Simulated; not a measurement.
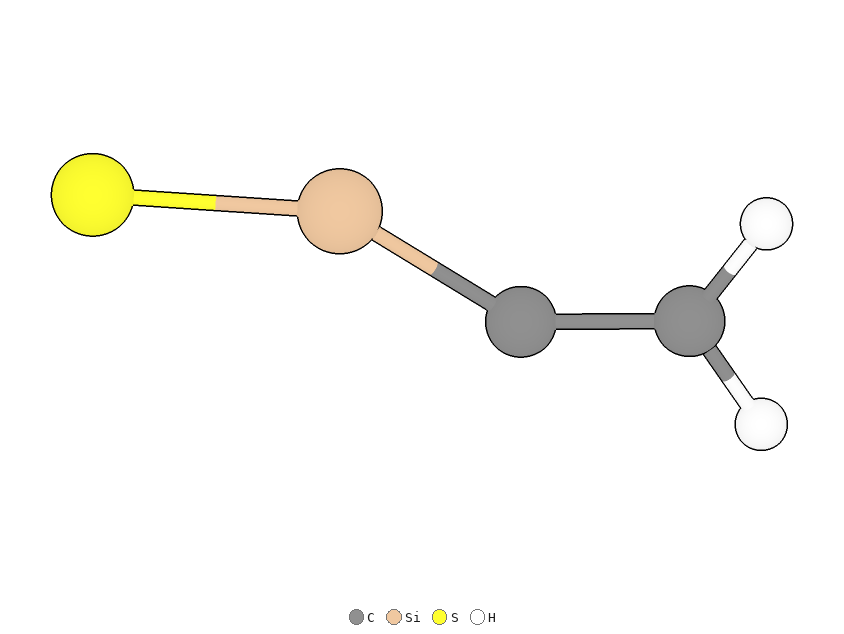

The geometry was computed by an optimisation with PBE0-D4/def2-TZVP. No frequency run is at hand to confirm it as a minimum. Level of theory: RKS PBE0-D4/def2-TZVPP.

Q: Estimate the HOMO energy (Kohn–Sham orbital).

A: −6.57 eV.

Q: Give the LUMO energy (Kohn–Sham orbital) at this level.

A: −2.77 eV.

The PBE0-D4/def2-TZVPP run behind this (6 atoms in its input) took 2.4 s of wall time on 2 threads of Arm Neoverse V1. The host was shared with other jobs. The program was a development build.
